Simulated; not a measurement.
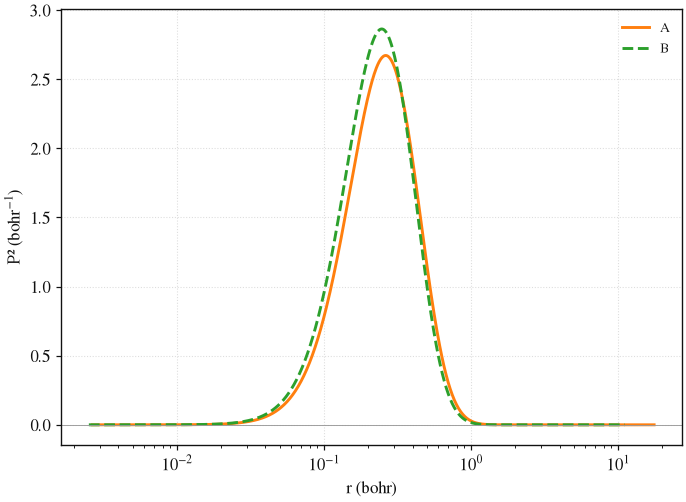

Two nuclei with the same 19 electrons, [Ar] 4s1 (high spin), were computed: Ca⁺; K. Level of theory: non-relativistic Kohn-Sham, LB94 model potential, spin-polarised, spherical densities, point nucleus. Computed with the in-house radial solver.

The plot shows P² of the 2p up orbital in both runs.

Which curve belongs to which run?

Answer. A is K (⟨r⟩ = 0.349 bohr, eigenvalue −297.6 eV); B is Ca⁺ (⟨r⟩ = 0.327 bohr, eigenvalue −360.9 eV). The larger nuclear charge pulls the orbital in.

Of two timed runs behind this, the shorter took 5.7 s of wall time and the longer 6.1 s, on one thread (processor not recorded).
